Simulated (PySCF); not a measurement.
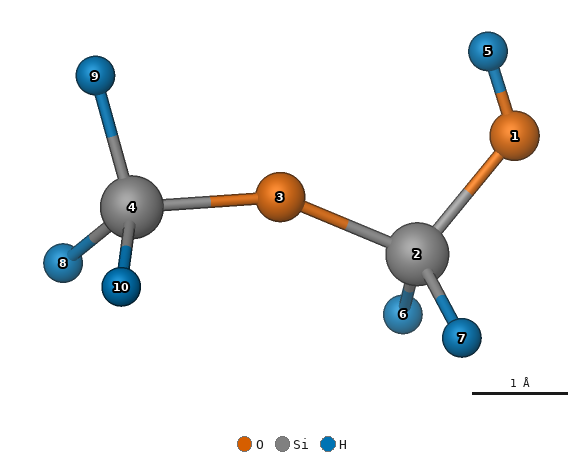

*The structure as given in the input (ball-and-stick view, seen at a tilt; atoms are numbered from 1 in the order of the input).*

**Si2H6O2: spin–spin coupling calculation**

Si2H6O2, computed with LDA/def2-SVP indirect spin-spin coupling, non-relativistic, gas phase (PySCF 2.14.0).

The run did not end well. The geometry comes from this level: GFN2-xTB.

## Input
```
{"job": {"kind": "j", "xc": "LDA", "basis": "def2-SVP", "scf": {"max_cycle": 5, "diis": false}}, "charge": 0, "multiplicity": 1}
O      2.413658    -0.477468    -0.049584
Si     0.900158    -1.040930     0.076186
O     -0.082298     0.236774     0.288422
Si    -1.515811     0.952400     0.499532
H      2.596909     0.453509     0.045872
H      0.541946    -1.689684    -1.177211
H      0.799652    -1.887093     1.257916
H     -2.358412     0.643714    -0.654417
H     -1.179410     2.371669     0.584730
H     -2.107509     0.441763     1.734791
```

The first line tells a small driver script what to run in PySCF; the rest is the geometry in Å.

Machine: 1 CPU thread, shared host.

Launch command:
```bash
OMP_NUM_THREADS=1 python <driver script> task.json out
```

## The program's output
```
final grid: 78504 points
cycle   1  E = -729.1742521853  dE =  4.777e-01  |g| = 1.107e+00  |ddm| = 3.037e+00
cycle   2  E = -728.1686614929  dE =  1.006e+00  |g| = 2.465e+00  |ddm| = 3.460e+00
cycle   3  E = -726.3275300686  dE =  1.841e+00  |g| = 3.826e+00  |ddm| = 4.860e+00
cycle   4  E = -708.2273743425  dE =  1.810e+01  |g| = 6.129e+00  |ddm| = 2.632e+01
cycle   5  E = -693.8328965641  dE =  1.439e+01  |g| = 8.033e+00  |ddm| = 2.962e+01
SCF not converged, last energy = -693.8328965641
```

## What the run reported

| quantity | value |
| --- | --- |
| outcome | not converged |
| total energy | −693.832897 hartree |
| HOMO | −34.53 eV |
| LUMO | −33.80 eV |
| dipole moment | 128.20 D |
| wall time | 1.8 s |
| peak memory | 0.26 GiB |

Some settings of this run were drawn to be unusual or wrong. The run did not converge. At least one of its steps failed, so the values that rest on that step are not results.

Hardware used: one thread of Arm Neoverse V2. The machine was shared with other jobs.
